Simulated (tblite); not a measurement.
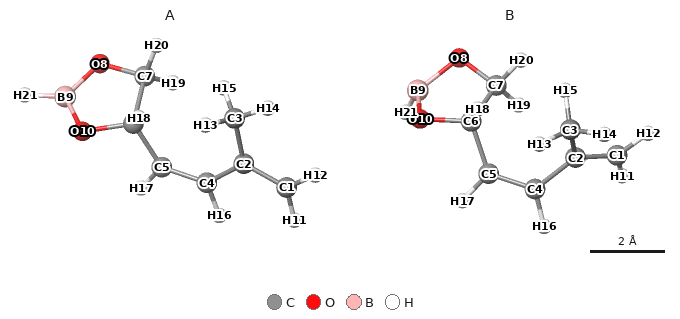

Two geometries of C7H11BO2, drawn at one scale. One is the start of a relaxation, the other its converged end. Style: ball-and-stick. Shown at a tilt.

The calculation used GFN2-xTB geometry optimisation, gas phase (tblite). 

> Which one is relaxed?

Structure A is the relaxed one. H11 moves most after the best rigid fit: 1.74 Å. Largest moves by element: H 1.74 Å, C 1.25 Å, O 0.55 Å, B 0.47 Å. Near-neighbour distances that change, for instance: B9–O10 1.460 → 1.354 Å, O8–B9 1.443 → 1.358 Å, C2–C4 1.483 → 1.457 Å, B9–H21 1.184 → 1.160 Å. Bond angles that change, for instance: C7–O8–B9 100.9° → 108.8°, O10–B9–H21 115.8° → 123.5°, C6–O10–B9 101.7° → 109.3°. Groups turn about C2–C4 by about 55°, C2–C3 by about 50°. After 174 geometry steps the energy has fallen by 1.562 eV.

The GFN2-xTB geometry optimisation behind this (21 atoms in its input) took 2.4 s on one thread of Arm Neoverse N1, with a peak memory of 0.18 GiB. The host was shared, so the time is rough.
